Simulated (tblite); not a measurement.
**Run report: C4H5F3N, geometry relaxation**

The run: geometry relaxation of C4H5F3N, multiplicity 2. Method and program: GFN2-xTB geometry optimisation, gas phase (tblite 0.8.0).

It belongs to a series of runs on one base structure; here: H added to sp2 C.

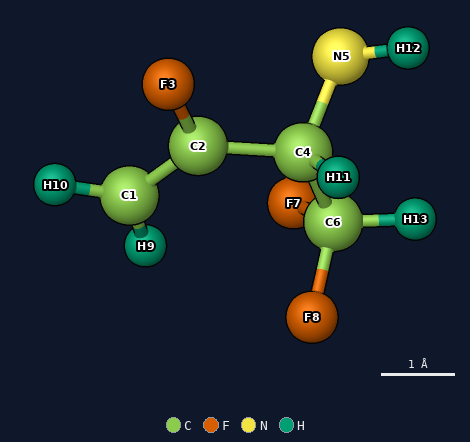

*The structure as given in the input (ball-and-stick view, seen at a tilt; atoms are numbered from 1 in the order of the input).*

Bond lengths as drawn: C–C 1.33 to 1.49 Å, C–F 1.39 Å, C–H 1.08 to 1.14 Å, C–N 1.46 Å and H–N 1.04 Å.

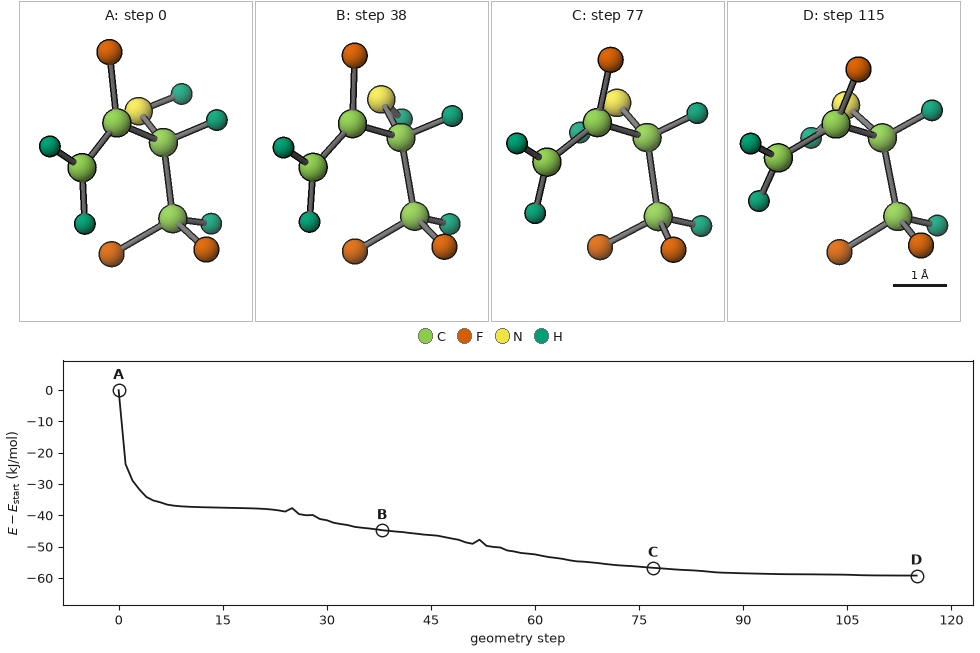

*Frames of the relaxation (ball-and-stick view, seen at a tilt) above the curves, on which the letters mark them (steps are counted from 0).*

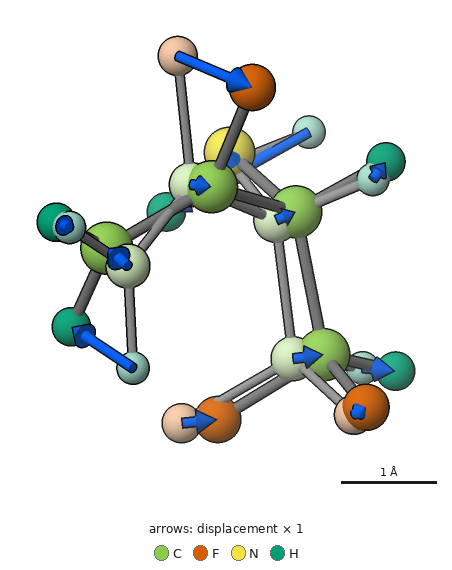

*Start (faint) and end (solid) with the displacements as blue arrows, at true length (ball-and-stick view, seen at a tilt). The two geometries are laid on each other by the best rigid fit.*

The atom that moves furthest after the best rigid fit is H12 (1.74 Å). Largest moves by element: H 1.74 Å, F 1.01 Å, C 0.43 Å, N 0.23 Å. Among the contacts that change: C2–C4 1.469 → 1.534 Å, C4–N5 1.456 → 1.394 Å, C4–C6 1.487 → 1.543 Å, C2–F3 1.390 → 1.338 Å. Among the angles that change: N5–C4–C6 107.8° → 116.4°, C2–C4–N5 109.8° → 103.0°, F3–C2–C4 117.5° → 112.1°. The energy falls by 59.2 kJ/mol in 115 geometry steps. The largest force component goes from 2.9 to 0.007 eV/Å. (Atoms are counted from 1 in the order of the input.)

The input that produced these results follows, with the program's output.

**The input**
```
{"job": {"kind": "relax", "xc": "GFN2-xTB", "basis": "xTB"}, "charge": 0, "multiplicity": 2}
C      1.754600     0.667400     0.090900
C      1.051200    -0.454000     0.210300
F      1.752500    -1.626800     0.466100
C     -0.411500    -0.545900     0.111100
N     -0.777000    -1.454000    -0.966100
C     -1.141100     0.732300    -0.103200
F     -0.785500     1.403000    -1.262800
F     -0.986400     1.566900     1.002500
H      1.298400     1.632100    -0.098900
H      2.825500     0.599300     0.193100
H     -0.765300    -0.974700     1.105100
H     -1.583400    -2.021100    -0.650200
H     -2.236300     0.476000    -0.115500
```

The first line tells a small driver script what to run in tblite; the rest is the geometry in Å.

Run as:
```bash
OMP_NUM_THREADS=1 python <driver script> task.json out
```

**Output**
```
step      E/eV     max force
  0    -764.28590    2.993
  1    -764.53084    1.000
  2    -764.58519    1.045
  3    -764.61472    0.569
  4    -764.63917    0.400
  5    -764.65100    0.255
  6    -764.65693    0.299
  7    -764.66465    0.175
  8    -764.66816    0.141
  9    -764.67027    0.106
 10    -764.67150    0.118
 11    -764.67247    0.089
 12    -764.67316    0.072
 13    -764.67370    0.056
 14    -764.67422    0.073
 15    -764.67474    0.062
 16    -764.67524    0.059
 17    -764.67573    0.057
 18    -764.67625    0.066
 19    -764.67684    0.070
 20    -764.67762    0.072
 21    -764.67879    0.104
 22    -764.68068    0.168
 23    -764.68348    0.232
 24    -764.68763    0.182
 25    -764.67618    1.051
 26    -764.69605    0.318
 27    -764.69981    0.178
 28    -764.69921    1.011
 29    -764.71227    0.193
 30    -764.71625    0.203
 31    -764.72475    0.492
 32    -764.72880    0.160
 33    -764.73218    0.117
 34    -764.73809    0.121
 35    -764.74095    0.163
 36    -764.74329    0.145
 37    -764.74612    0.202
 38    -764.74927    0.162
 39    -764.75153    0.294
 40    -764.75380    0.145
 41    -764.75563    0.188
 42    -764.75864    0.193
 43    -764.76101    0.147
 44    -764.76379    0.266
 45    -764.76552    0.395
 46    -764.76749    0.478
 47    -764.77222    0.150
 48    -764.77671    0.128
 49    -764.78096    0.996
 50    -764.78938    0.203
 51    -764.79425    0.142
 52    -764.78062    1.406
 53    -764.80089    0.181
 54    -764.80464    0.227
 55    -764.80641    1.080
 56    -764.81627    0.225
 57    -764.81968    0.224
 58    -764.82467    0.415
 59    -764.82683    0.171
 60    -764.82927    0.116
 61    -764.83392    0.125
 62    -764.83826    0.130
 63    -764.84095    0.226
 64    -764.84419    0.169
 65    -764.84885    0.118
 66    -764.85226    0.090
 67    -764.85336    0.121
 68    -764.85557    0.109
 69    -764.85775    0.136
 70    -764.86063    0.158
 71    -764.86321    0.114
 72    -764.86536    0.157
 73    -764.86677    0.110
 74    -764.86810    0.123
 75    -764.86992    0.107
 76    -764.87197    0.100
 77    -764.87363    0.122
 78    -764.87524    0.149
 79    -764.87695    0.152
 80    -764.87878    0.145
 81    -764.88025    0.114
 82    -764.88136    0.090
 83    -764.88254    0.123
 84    -764.88419    0.167
 85    -764.88631    0.205
 86    -764.88853    0.175
 87    -764.88979    0.104
 88    -764.89036    0.104
 89    -764.89118    0.054
 90    -764.89184    0.051
 91    -764.89238    0.059
 92    -764.89287    0.058
 93    -764.89340    0.063
 94    -764.89393    0.052
 95    -764.89442    0.055
 96    -764.89479    0.057
 97    -764.89498    0.041
 98    -764.89507    0.026
 99    -764.89517    0.028
100    -764.89536    0.049
101    -764.89560    0.056
102    -764.89584    0.045
103    -764.89603    0.046
104    -764.89624    0.047
105    -764.89664    0.065
106    -764.89732    0.113
107    -764.89816    0.087
108    -764.89855    0.062
109    -764.89882    0.079
110    -764.89894    0.038
111    -764.89905    0.028
112    -764.89917    0.028
113    -764.89927    0.024
114    -764.89931    0.013
115    -764.89932    0.008
```

**Trajectory as extended XYZ (Å, eV, eV/Å), 8 of the 116 frames kept, from step=0 to step=115**
```
13
Properties=species:S:1:pos:R:3:forces:R:3 step=0 energy=-764.28590
C     1.7546    0.6674    0.0909    0.0470  -0.2680   0.0100
C     1.0512   -0.4540    0.2103    2.0050   0.3350  -0.1670
F     1.7525   -1.6268    0.4661   -1.1100   1.0160  -0.2300
C    -0.4115   -0.5459    0.1111   -0.4970  -2.9480   0.1390
N    -0.7770   -1.4540   -0.9661   -0.2770   0.1960   1.1330
C    -1.1411    0.7323   -0.1032   -1.1090   1.4720   0.1180
F    -0.7855    1.4030   -1.2628   -0.4400  -0.5810   1.6150
F    -0.9864    1.5669    1.0025    0.1060  -0.3440  -1.2390
H     1.2984    1.6321   -0.0989    0.2510  -0.3890   0.0550
H     2.8255    0.5993    0.1931   -0.0360   0.2250   0.0200
H    -0.7653   -0.9747    1.1051    0.0490   0.4750  -0.5660
H    -1.5834   -2.0211   -0.6502    0.4770   0.2640  -0.4950
H    -2.2363    0.4760   -0.1155    0.5330   0.5460  -0.3940
13
Properties=species:S:1:pos:R:3:forces:R:3 step=16 energy=-764.67524
C     1.7875    0.6809    0.0809   -0.0010  -0.0410  -0.0230
C     1.0698   -0.4202    0.1922    0.0040   0.0370   0.0190
F     1.6826   -1.5928    0.4588    0.0180   0.0350   0.0260
C    -0.4317   -0.6253    0.1256    0.0320   0.0080   0.0150
N    -0.7353   -1.5156   -0.9071   -0.0190   0.0150   0.0540
C    -1.1931    0.7222   -0.0718   -0.0040   0.0090  -0.0040
F    -0.7926    1.3659   -1.1780   -0.0090   0.0140  -0.0070
F    -0.9603    1.5506    0.9687    0.0150  -0.0140   0.0080
H     1.3533    1.6395   -0.1276    0.0210  -0.0390   0.0030
H     2.8564    0.6318    0.1960   -0.0100   0.0160  -0.0070
H    -0.7680   -0.9656    1.1296   -0.0070  -0.0190  -0.0410
H    -1.5938   -2.0328   -0.7420   -0.0300   0.0190  -0.0360
H    -2.2793    0.5619   -0.1432   -0.0110  -0.0400  -0.0060
13
Properties=species:S:1:pos:R:3:forces:R:3 step=33 energy=-764.73218
C     1.8150    0.6685    0.0395   -0.0190  -0.0120  -0.0730
C     1.1056   -0.4252    0.2367   -0.0130   0.0760   0.0430
F     1.7034   -1.5537    0.6670    0.0270   0.0150  -0.0660
C    -0.3933   -0.6296    0.1160   -0.0080  -0.0780   0.0700
N    -0.7048   -1.6215   -0.8095    0.0220  -0.0130   0.0380
C    -1.2149    0.6736   -0.0452    0.0170   0.0370   0.0080
F    -0.8500    1.3513   -1.1503   -0.0220   0.0290  -0.0470
F    -1.0142    1.5040    1.0023    0.0110   0.0310   0.0260
H     1.3711    1.5929   -0.2709   -0.0490   0.0110  -0.0490
H     2.8839    0.6627    0.1573   -0.0050  -0.0670   0.0680
H    -0.7013   -1.0022    1.1189   -0.0100  -0.0400   0.1100
H    -1.7070   -1.6912   -0.9652    0.0010   0.0250  -0.1090
H    -2.2978    0.4708   -0.1144    0.0460  -0.0150  -0.0170
13
Properties=species:S:1:pos:R:3:forces:R:3 step=49 energy=-764.78096
C     1.7629    0.6374   -0.0606   -0.0820  -0.1510   0.0520
C     1.0818   -0.4405    0.2744   -0.0810   0.1110   0.0660
F     1.7041   -1.5219    0.7628   -0.0050   0.0120  -0.0220
C    -0.4485   -0.6519    0.2450    0.0200  -0.1410   0.0160
N    -0.7537   -1.6775   -0.6431   -0.4850   0.1920  -0.7450
C    -1.2298    0.6466    0.0298   -0.0450   0.1000   0.0560
F    -0.8680    1.2569   -1.1227   -0.1640   0.0240  -0.0390
F    -1.0121    1.5348    1.0256    0.1040   0.0980   0.0560
H     1.3024    1.5291   -0.4433    0.0870  -0.0880   0.0220
H     2.8339    0.6318    0.0724   -0.0760   0.0430  -0.0640
H    -0.6829   -1.0144    1.2671    0.0750  -0.0050  -0.0090
H    -1.3792   -1.3865   -1.4261    0.6490  -0.1990   0.7290
H    -2.3154    0.4565    0.0009    0.0020   0.0040  -0.1190
13
Properties=species:S:1:pos:R:3:forces:R:3 step=66 energy=-764.85226
C     1.6999    0.5704   -0.1369   -0.0010   0.0580  -0.0120
C     1.0251   -0.4632    0.3263    0.0090  -0.0070   0.0380
F     1.6633   -1.5253    0.8300   -0.0520  -0.0020   0.0740
C    -0.5004   -0.6603    0.3311   -0.0010  -0.0070  -0.0200
N    -0.7061   -1.6201   -0.6595   -0.0110   0.0450  -0.0620
C    -1.2626    0.6627    0.1106    0.0000  -0.0240  -0.0120
F    -1.0142    1.1639   -1.1244   -0.0330   0.0240   0.0190
F    -0.9158    1.6231    0.9959    0.0670  -0.0500   0.0060
H     1.2165    1.4368   -0.5426    0.0390   0.0110  -0.0470
H     2.7756    0.5868   -0.0720   -0.0460  -0.0300   0.0120
H    -0.7827   -1.0823    1.3072    0.0790   0.0270   0.0130
H    -0.8551   -1.1972   -1.5728    0.0020  -0.0300  -0.0180
H    -2.3479    0.5051    0.1893   -0.0520  -0.0150   0.0100
13
Properties=species:S:1:pos:R:3:forces:R:3 step=82 energy=-764.88136
C     1.7046    0.5252   -0.2082    0.0240   0.0780  -0.0020
C     1.0077   -0.4345    0.3671   -0.0450  -0.0770   0.0020
F     1.6125   -1.3894    1.0860   -0.0290   0.0430  -0.0200
C    -0.5068   -0.6704    0.2870   -0.0400  -0.0210   0.0320
N    -0.6609   -1.5661   -0.7692    0.0900   0.0090  -0.0020
C    -1.2964    0.6553    0.1711    0.0190  -0.0230  -0.0130
F    -1.1705    1.1963   -1.0635    0.0520  -0.0070  -0.0110
F    -0.8510    1.5870    1.0430    0.0140  -0.0350   0.0240
H     1.2499    1.3081   -0.7854    0.0060  -0.0610  -0.0220
H     2.7686    0.5704   -0.0493    0.0040   0.0270  -0.0260
H    -0.7880   -1.1763    1.2200   -0.0530   0.0250   0.0630
H    -0.7043   -1.1023   -1.6725   -0.0440   0.0590  -0.0210
H    -2.3697    0.4973    0.3561    0.0020  -0.0170  -0.0030
13
Properties=species:S:1:pos:R:3:forces:R:3 step=99 energy=-764.89517
C     1.7012    0.4905   -0.2503    0.0030   0.0090  -0.0030
C     1.0034   -0.4215    0.4009    0.0060  -0.0270   0.0040
F     1.5960   -1.2809    1.2379   -0.0140   0.0180  -0.0120
C    -0.5037   -0.6830    0.2780    0.0080   0.0120  -0.0020
N    -0.5910   -1.5188   -0.8336   -0.0190   0.0060  -0.0010
C    -1.2980    0.6395    0.2015    0.0000  -0.0030   0.0100
F    -1.1382    1.2304   -1.0074   -0.0010   0.0110   0.0140
F    -0.8693    1.5306    1.1233   -0.0130  -0.0140   0.0090
H     1.2443    1.1758   -0.9379    0.0050  -0.0020  -0.0070
H     2.7562    0.5939   -0.0657    0.0090  -0.0060  -0.0060
H    -0.8027   -1.2362    1.1795   -0.0020   0.0220  -0.0040
H    -0.7266   -0.9988   -1.6979    0.0210  -0.0140   0.0110
H    -2.3760    0.4789    0.3539   -0.0030  -0.0110  -0.0120
13
Properties=species:S:1:pos:R:3:forces:R:3 step=115 energy=-764.89932
C     1.7139    0.4604   -0.3056   -0.0040  -0.0010   0.0020
C     1.0044   -0.4009    0.4014    0.0000   0.0060  -0.0010
F     1.5895   -1.2013    1.2995   -0.0040  -0.0030   0.0020
C    -0.5007   -0.6720    0.2818    0.0010   0.0000   0.0010
N    -0.5813   -1.5017   -0.8354   -0.0010   0.0000  -0.0010
C    -1.3176    0.6360    0.2262    0.0030   0.0010   0.0000
F    -1.0948    1.3074   -0.9291    0.0030   0.0000   0.0030
F    -0.9721    1.4714    1.2306    0.0000   0.0000  -0.0020
H     1.2681    1.0970   -1.0451   -0.0020   0.0030  -0.0040
H     2.7682    0.5690   -0.1184   -0.0010   0.0000  -0.0010
H    -0.7938   -1.2319    1.1807   -0.0010  -0.0020  -0.0010
H    -0.6892   -0.9743   -1.6988    0.0000  -0.0020   0.0020
H    -2.3991    0.4413    0.2944    0.0070  -0.0030   0.0000
```

**Key numbers**

| quantity | value |
| --- | --- |
| outcome | converged |
| total energy | −764.8993 eV |
| hardware | 1 CPU thread, shared host |
| peak memory | 0.18 GiB |

The GFN2-xTB geometry optimisation behind this (13 atoms in its input) took 0.48 s (wall time) on one thread of Arm Neoverse V2. The machine was shared with other jobs.
